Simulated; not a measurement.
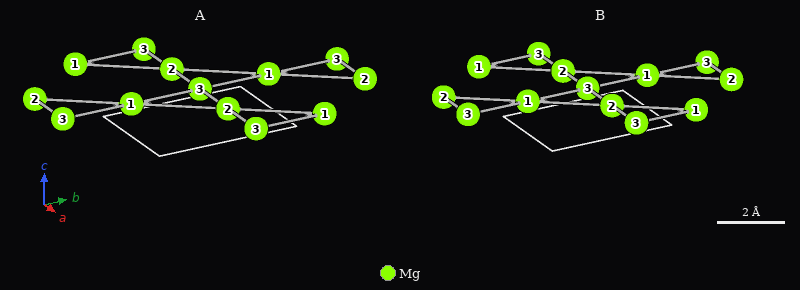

Two geometries of a free-standing layer of Mg (a generated structure, set up in P6/mmm) (coarse preliminary run), drawn at one scale. One is the start of a relaxation, the other its converged end. A ball-and-stick model of the cell of the calculation, outlined in the plane, without the vacuum, seen slightly off an axis.

Theory: DFT PBE, scalar-relativistic, plane waves, PAW. Set-up: plane-wave cutoff 420 eV; k-point mesh 6 × 6 × 1; occupations gaussian; smearing width 0.1 eV; no spin polarisation; cell and atoms relaxed; force threshold 0.04 eV/Å; at most 70 steps.

Which geometry has the lower energy?

Structure A is the relaxed one. No atom moves by more than 0.005 Å relative to the cell and the layer's centre. In the plane the drawn cell goes a 5.216 → 5.985 Å (+14.7 %), b 5.216 → 5.985 Å (+14.8 %). Some distances before and after: Mg1–Mg2 2.608 → 2.993 Å. After 3 accepted moves (4 points after the start) the energy has fallen by 0.879 eV per cell of the calculation. All forces vanish by symmetry, so only the cell relaxes. The SCF was repeated once at an unchanged geometry on a basis and grid sized afresh for the cell, which shifted the energy by 8.4 meV per cell of the calculation at most. The program noted that it reset the height of the cell.

Run time: the PBE cell relaxation behind this (3 atoms in its input) needed 58 s (wall time) on one thread of Intel Xeon at 2.5 GHz (Skylake/Cascade Lake), with a peak memory of 0.71 GiB. Command: `dft run input.yaml --threads 1 --pin off --max-ram 2560MiB --backend cpu --events-out ev --progress --plain --runs-dir out`. The host was shared, and the program was a development build.
